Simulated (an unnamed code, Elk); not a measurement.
## Bonding as seen by X-rays: NaRh

The structure of NaRh used here is made up (a known structure type with other elements) and was relaxed beforehand with PBE. The aim is the Fourier transform of its all-electron density, F(hkl), set beside the sum over free spherical atoms that refinements use.

Main program and level: Elk 11.2.3 (patched build); DFT, PBE, all-electron APW+lo, Dirac cores, scalar-relativistic bands, static density, no spin.

The structure was built from a prototype and need not be the compound's stable phase.

### Step 1. The starting structure

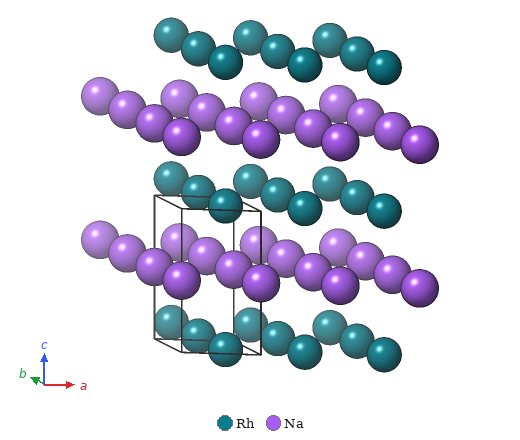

Start, viewed slightly off an axis; rhodium blue, sodium purple. 3×3×2 cells are drawn. Some periodic images of atoms are drawn too.

### Step 2. Ground state and structure factors

An all-electron density is needed, since X-rays see the cores too. Task 0 finds the density and task 195 Fourier-transforms it; tshift is off so that phases refer to the origin typed.

Input file elk.in:

```
tasks
  0
  195

xctype
  20

spinpol
  .false.

rgkmax
  7.0

gmaxvr
  14.0

lmaxo
  7

lmaxapw
  8

swidth
  0.002

tshift
  .false.

ramdisk
  .false.

hmaxvr
  5.5

maxscl
  120

epspot
  1e-06

sppath
  './'

avec
  5.23268429634 0.00000000000 0.00000000000
  -2.61634214817 4.53163753061 -0.00000000000
  0.00000000000 -0.00000000000 9.46968389760

atoms
  2
  'Rh.in'
  1
  0.6666666667 0.3333333333 0.0000000000   0.000000 0.000000 0.000000
  'Na.in'
  1
  -0.0000000000 0.0000000000 0.5000000000   0.000000 0.000000 0.000000

ngridk
  9 9 5
```

Run with:

```bash
$ OMP_NUM_THREADS=4 elk
```

Numbers of over 12 decimals in the logs are rounded to 6 here.

The log of the run:

```text
┌─────────────────────────┐
│ Elk code version 11.2.3 │
└─────────────────────────┘

All units are atomic (Hartree, Bohr, etc.)

┌─────────────────────────────────────────────────┐
│ Ground-state run starting from atomic densities │
└─────────────────────────────────────────────────┘

Lattice vectors :
   5.232684296       0.000000000       0.000000000
  -2.616342148       4.531637531      -0.000000000
   0.000000000      -0.000000000       9.469683898

Reciprocal lattice vectors :
   1.200757575      0.6932577092       0.000000000
  -0.000000000       1.386515418       0.000000000
  -0.000000000       0.000000000      0.6635052843

Unit cell volume      :    224.5510967
Brillouin zone volume :    1.104649307

Muffin-tin inner radius fraction :   0.1000000000E-01

Nuclei treated as point charges

Species : 1 (Rh)
 parameters loaded from : Rh.in
 name : rhodium
 nuclear charge    :   -45.00000000
 electronic charge :    45.00000000
 atomic mass :    187585.2511
 muffin-tin radius :    2.591342148
 number of radial points in muffin-tin :   1193
 inner part over the whole radius :   0.9941238162E-02
 number on inner part of muffin-tin    :    849
 approximate nuclear radius :   0.8524867730E-04
 number of mesh points to nuclear radius :    423
 atomic positions (lattice), magnetic fields (Cartesian) :
  1 :   0.66666667  0.33333333  0.00000000    0.00000000  0.00000000  0.00000000

Species : 2 (Na)
 parameters loaded from : Na.in
 name : sodium
 nuclear charge    :   -11.00000000
 electronic charge :    11.00000000
 atomic mass :    41907.78703
 muffin-tin radius :    2.200000000
 number of radial points in muffin-tin :    793
 inner part over the whole radius :   0.9883648912E-02
 number on inner part of muffin-tin    :    551
 approximate nuclear radius :   0.5574345702E-04
 number of mesh points to nuclear radius :    238
 atomic positions (lattice), magnetic fields (Cartesian) :
  1 :   0.00000000  0.00000000  0.50000000    0.00000000  0.00000000  0.00000000

Total number of atoms per unit cell :    2
Total muffin-tin volume :    117.4913881
 ratio of muffin-tin to unit cell volume :   0.5232278527

Spin treatment :
 spin-unpolarised

Number of Bravais lattice symmetries :   24
Number of crystal symmetries         :   12
Crystal has no inversion symmetry
Complex Hermitian eigensolver will be used

k-point grid :      9     9     5
k-point offset :    0.000000000       0.000000000       0.000000000
k-point set is reduced with full crystal symmetry group
Total number of k-points :       57

Muffin-tin radius times maximum |G+k| :    7.000000000
 using average radius
Maximum |G+k| for APW functions       :    2.921937020
Maximum (1/2)|G+k|²                   :    4.268857976
Maximum |G| for potential and density :    14.00000000
Constant for pseudocharge density :    9
 order of it for each species :   16  16
 order of it for pair densities of each species (exact exchange by exxq0 0: 17) :   11   7
Radial integration step length :    1

G-vector grid sizes :     24    24    45
Number of G-vectors :    10405

Maximum angular momentum used for
 APW functions            :    8
 outer part of muffin-tin :    7
 inner part of muffin-tin :    2

Total nuclear charge    :   -56.00000000
Total core charge       :    30.00000000
Total valence charge    :    26.00000000
Total excess charge     :    0.000000000
Total electronic charge :    56.00000000

Effective Wigner radius, rₛ :   0.9855519345

Number of empty states         :      8
Total number of valence states :     22
Total number of core states    :     30

Third-order local-orbitals added for an l without core states : T
Total number of local-orbitals :     29

Exchange-correlation functional :     20     0     0
 Perdew-Burke-Ernzerhof, Phys. Rev. Lett. 77, 3865 (1996)
 gradient requirement :    1
 generalised gradient approximation (GGA)

Smearing type :    3
 Fermi-Dirac
Smearing width :   0.2000000000E-02
Effective electronic temperature (K) :    631.5500496

Mixing type :    3
[...]
Hartree                     :      1536.9404161749
 Madelung                    :     -5991.3019125946
 xc potential                :     -194.73417088903
 exchange                    :     -150.26978193141
 correlation                 :     -2.784542
 electron entropic           :    -0.60551183733715E-03
 total energy                :     -4948.1576859437

Density of states at Fermi energy :    48.79859209
 (states/Hartree/unit cell)

Estimated indirect band gap :   0.6528967722E-02
 from k-point 29 to k-point 47
Estimated direct band gap   :   0.2020098908E-01
 at k-point 48

Charges :
 core                        :    30.00000000
 valence                     :    26.00000000
 interstitial                :    2.057287592
 muffin-tins (core leakage)
  species : 1 (Rh)
   atom 1                    :    43.80053936     ( -0.3187568396E-06)
  species : 2 (Na)
   atom 1                    :    10.14217304     ( -0.9715865312E-07)
 total in muffin-tins        :    53.94271241
 total calculated charge     :    55.99866427
 total charge                :    56.00000000
 error                       :   0.1335729460E-02

RMS change in Kohn-Sham potential (target) :   0.6166185045     (  0.1000000000E-05)
Absolute change in total energy (target)   :   0.3053161480     (  0.1000000000E-03)

[... loops 3 to 14 left out ...]

┌──────────────────┐
│ Loop number : 15 │
└──────────────────┘

Energies :
 Fermi                       :     0.182812
 sum of occupied eigenvalues :     -2945.1714976892
 electron kinetic            :      5150.2017282736
 core electron kinetic       :      4950.0589543756
 Coulomb                     :     -9944.5305257386
 Coulomb potential           :     -7895.5967300016
 nuclear-nuclear             :     -519.55640156814
 electron-nuclear            :     -10969.489887349
 Hartree                     :      1544.5157631788
 Madelung                    :     -5996.7321607378
 xc potential                :     -199.77649596113
 exchange                    :     -150.56160528879
 correlation                 :     -2.785397
 electron entropic           :    -0.71503839742656E-03
 total energy                :     -4947.6765151176

Density of states at Fermi energy :    54.90024385
 (states/Hartree/unit cell)

Estimated indirect band gap :   0.1814477556E-02
 from k-point 13 to k-point 32
Estimated direct band gap   :   0.1606323099E-01
 at k-point 20

Charges :
 core                        :    30.00000000
 valence                     :    26.00000000
 interstitial                :    1.895928368
 muffin-tins (core leakage)
  species : 1 (Rh)
   atom 1                    :    43.95715867     ( -0.3193409697E-06)
  species : 2 (Na)
   atom 1                    :    10.14691297     ( -0.9715865312E-07)
 total in muffin-tins        :    54.10407163
 total calculated charge     :    55.99865946
 total charge                :    56.00000000
 error                       :   0.1340539832E-02

RMS change in Kohn-Sham potential (target) :   0.2978154848E-06 (  0.1000000000E-05)
Absolute change in total energy (target)   :   0.2864113594E-04 (  0.1000000000E-03)

Convergence targets achieved

┌──────────────────┐
│ Loop number : 16 │
└──────────────────┘

Energies :
 Fermi                       :     0.182812
 sum of occupied eigenvalues :     -2945.1714986364
 electron kinetic            :      5150.2017330726
 core electron kinetic       :      4950.0589545851
 Coulomb                     :     -9944.5305310754
 Coulomb potential           :     -7895.5967266240
 nuclear-nuclear             :     -519.55640156814
 electron-nuclear            :     -10969.489901707
 Hartree                     :      1544.5157721993
 Madelung                    :     -5996.7321677634
 xc potential                :     -199.77650508494
 exchange                    :     -150.56160560209
 correlation                 :     -2.785397
 electron entropic           :    -0.71503825240111E-03
 total energy                :     -4947.6765159652

Density of states at Fermi energy :    54.90022301
 (states/Hartree/unit cell)

Estimated indirect band gap :   0.1814476367E-02
 from k-point 13 to k-point 32
Estimated direct band gap   :   0.1606319066E-01
 at k-point 20

Charges :
 core                        :    30.00000000
 valence                     :    26.00000000
 interstitial                :    1.895928051
 muffin-tins (core leakage)
  species : 1 (Rh)
   atom 1                    :    43.95715904     ( -0.3193403764E-06)
  species : 2 (Na)
   atom 1                    :    10.14691291     ( -0.9715865357E-07)
 total in muffin-tins        :    54.10407195
 total calculated charge     :    55.99865946
 total charge                :    56.00000000
 error                       :   0.1340540028E-02

┌──────────────────────────────┐
│ Self-consistent loop stopped │
└──────────────────────────────┘

Wrote STATE.OUT
```

The job ended after 9.6 s (4 threads of Arm Neoverse V2, shared host; peak memory 0.16 GiB; 28 s of CPU time).

SFACRHO.OUT:

```text

h k l indices transformed by vhmat matrix:
   1.000000000       0.000000000       0.000000000    
   0.000000000       1.000000000       0.000000000    
   0.000000000       0.000000000       1.000000000    

      h      k      l  multipl.   |H|            Re(F)            Im(F)           |F|

      0      0      0      1   0.0000000       56.000000      0.25643252E-16   56.000000    
      0      0      1      2  0.66350528       32.176409      0.11295420E-14   32.176409    
      0      0      2      2   1.3270106       43.953956     -0.20590959E-14   43.953956    
      1      0      0      3   1.3865154      -9.5448168      -30.688937       32.138986    
     -1      0      0      3   1.3865154      -9.5448168       30.688937       32.138986    
      0      1      1      6   1.5370961      -24.906738       29.545469       38.642986    
     -1      1     -1      6   1.5370961      -24.906738      -29.545469       38.642986    
     -1      0     -2      6   1.9192139      -8.5239357       26.933084       28.249753    
      1      0     -2      6   1.9192139      -8.5239357      -26.933084       28.249753    
      0      0     -3      2   1.9905159       23.622611     -0.24235219E-14   23.622611    
      1     -2      0      6   2.4015152       33.992171      0.17630309E-07   33.992171    
     -1      1     -3      6   2.4258150      -19.784717      -23.987919       31.094297    
      1     -1     -3      6   2.4258150      -19.784717       23.987919       31.094297    
     -1      2      1     12   2.4914884       21.660782     -0.17267484E-07   21.660782    
      0      0      4      2   2.6540211       31.813426     -0.26199981E-14   31.813426    
     -1     -1     -2     12   2.7437624       31.295072      0.59422879E-14   31.295072    
      2      0      0      3   2.7730308      -7.7044989       22.423011       23.709718    
      2     -2      0      3   2.7730308      -7.7044989      -22.423011       23.709718
```

Elk indexes on the primitive cell of elk.in and gives |H| = 4π sin θ/λ in inverse bohr. Below, one row stands for each form hkl of the conventional cell (m members, Friedel mates merged), F is for one primitive cell and the density is static (no thermal factor). Free-atom factors are Waasmaier and Kirfel's, and R is Σm||F|−|F'||/Σm|F|.

| hkl | m | sin θ/λ (Å⁻¹) | abs F, DFT | neutral atoms | diff. | abs of complex diff. |
| --- | --- | --- | --- | --- | --- | --- |
| 001 | 2 | 0.100 | 32.176 | 32.084 | +0.092 | 0.092 |
| 002 | 2 | 0.200 | 43.954 | 44.457 | -0.503 | 0.503 |
| 100 | 6 | 0.208 | 32.139 | 32.277 | -0.138 | 0.139 |
| 101 | 12 | 0.231 | 38.643 | 38.861 | -0.218 | 0.218 |
| 102 | 12 | 0.289 | 28.250 | 28.382 | -0.133 | 0.133 |
| 003 | 2 | 0.299 | 23.623 | 23.819 | -0.197 | 0.197 |
| 110 | 6 | 0.361 | 33.992 | 33.897 | +0.095 | 0.095 |
| 103 | 12 | 0.365 | 31.094 | 31.150 | -0.056 | 0.056 |
| 111 | 12 | 0.375 | 21.661 | 21.538 | +0.123 | 0.123 |
| 004 | 2 | 0.399 | 31.813 | 31.876 | -0.062 | 0.062 |
| 112 | 12 | 0.413 | 31.295 | 31.205 | +0.090 | 0.090 |
| 200 | 6 | 0.417 | 23.710 | 23.562 | +0.148 | 0.152 |
| 201 | 12 | 0.429 | 28.365 | 28.232 | +0.132 | 0.135 |
| 104 | 12 | 0.450 | 22.609 | 22.595 | +0.014 | 0.015 |
| 202 | 12 | 0.462 | 22.385 | 22.272 | +0.113 | 0.115 |
| 113 | 12 | 0.469 | 19.496 | 19.416 | +0.080 | 0.080 |
| 005 | 2 | 0.499 | 18.887 | 18.884 | +0.003 | 0.003 |
| 203 | 12 | 0.513 | 25.219 | 25.143 | +0.076 | 0.077 |

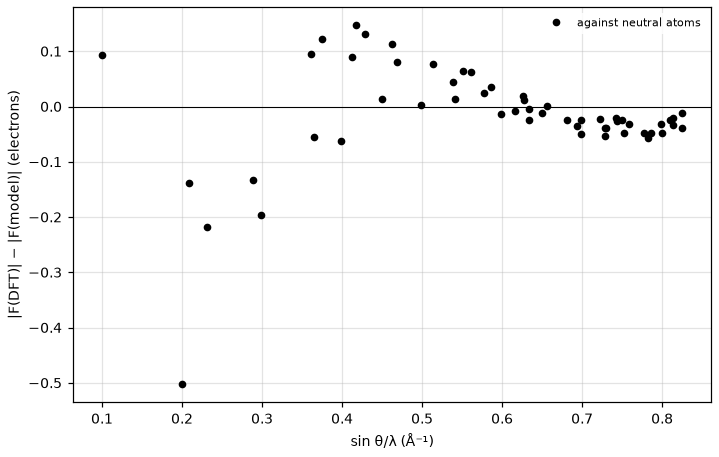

Difference between the calculated structure factors and the independent-atom ones.

### Step 3. The highest occupied states alone

An energy window below the Fermi level keeps the highest occupied states, to see at which angles they scatter; shallow core shells can lie inside it and anion s states outside. No new self-consistency is needed.

elk.in, as its differences from that of step 2:

```diff
@@ -1,3 +1,2 @@
 tasks
-  0
   195
@@ -40,2 +39,5 @@
 
+wsfac
+  -0.258180 0.482810
+
 sppath
```

Run with:

```bash
$ OMP_NUM_THREADS=4 elk
```

The log of the run:

```text
┌─────────────────────────────────┐
│ Elk code version 11.2.3 started │
└─────────────────────────────────┘

Info(readinput): the functional depends on the density's gradient
 muffin-tin radial points multiplied by    2.00000
 (not where nrmtscf is given)

┌────────────────────┐
│ Current task : 195 │
└────────────────────┘
Info(checkmt): changed muffin-tin radius of species 1 (Rh) from   2.6000 to   2.5913

Info(sfacrho): density structure factors written to SFACRHO.OUT

 Energy window :  -0.2581800000      0.4828100000

┌──────────────────┐
│ Elk code stopped │
└──────────────────┘
```

The job ended after 2.4 s (4 threads; peak memory 0.16 GiB; 3.5 s of CPU time).

States within 12 eV below the Fermi level hold 10.00 electrons; any levels below the window count with the cores. Their amplitudes can exceed the total, where window and core parts have opposite phase:

| hkl | sin θ/λ (Å⁻¹) | abs F, window | abs F, all |
| --- | --- | --- | --- |
| 001 | 0.100 | 6.652 | 32.176 |
| 002 | 0.200 | 3.072 | 43.954 |
| 100 | 0.208 | 3.165 | 32.139 |
| 101 | 0.231 | 2.542 | 38.643 |
| 102 | 0.289 | 1.396 | 28.250 |
| 003 | 0.299 | 1.123 | 23.623 |
| 110 | 0.361 | 0.747 | 33.992 |
| 103 | 0.365 | 0.525 | 31.094 |
| 111 | 0.375 | 0.539 | 21.661 |
| 004 | 0.399 | 0.248 | 31.813 |

### Step 4. Another try

In this try the input is made faulty on purpose, to show what that does.

The input is changed as shown.

elk.in, as its differences from that of step 3:

```diff
@@ -1,2 +1,3 @@
 tasks
+  0
   195
@@ -10,3 +11,3 @@
 rgkmax
-  7.0
+  3.5
 
@@ -34,3 +35,3 @@
 maxscl
-  120
+  60
 
@@ -38,5 +39,2 @@
   1e-06
-
-wsfac
-  -0.258180 0.482810
```

Run with:

```bash
$ OMP_NUM_THREADS=4 elk
```

The log of the run:

```text
┌─────────────────────────┐
│ Elk code version 11.2.3 │
└─────────────────────────┘

All units are atomic (Hartree, Bohr, etc.)

┌─────────────────────────────────────────────────┐
│ Ground-state run starting from atomic densities │
└─────────────────────────────────────────────────┘

Lattice vectors :
   5.232684296       0.000000000       0.000000000
  -2.616342148       4.531637531      -0.000000000
   0.000000000      -0.000000000       9.469683898

Reciprocal lattice vectors :
   1.200757575      0.6932577092       0.000000000
[...]
valence                     :    26.00000000
 interstitial                :    2.189137058
 muffin-tins (core leakage)
  species : 1 (Rh)
   atom 1                    :    43.63965299     ( -0.3190063680E-06)
  species : 2 (Na)
   atom 1                    :    10.17120995     ( -0.9715865623E-07)
 total in muffin-tins        :    53.81086294
 total calculated charge     :    55.99996714
 total charge                :    56.00000000
 error                       :   0.3286253173E-04

┌──────────────────────────────┐
│ Self-consistent loop stopped │
└──────────────────────────────┘

Warning : degenerate sets left as the solver has them : 1

Wrote STATE.OUT
[key lines of the parts left out:]
total energy                :     -4947.0878044735
```

It took 9 s on 4 threads; peak memory 0.16 GiB.

The run finished. A setting was moved off its sound value on purpose, so it serves as a test and not as the result.

The fault put into the input: a cutoff far too low.

Its structure factors differ from the first run's by R = 0.1 %.

(Part 1 of 2 ends here.)

[Logs are printed without paths, hosts, clocks, repeated set-up lines and the standing remarks that a program may print on its own settings, such as how far it seeks lower states.]

[Hosts, paths, dates, database ids (printed as entryN), source tags and the programs' standing remarks are cut or masked in the printed files.]
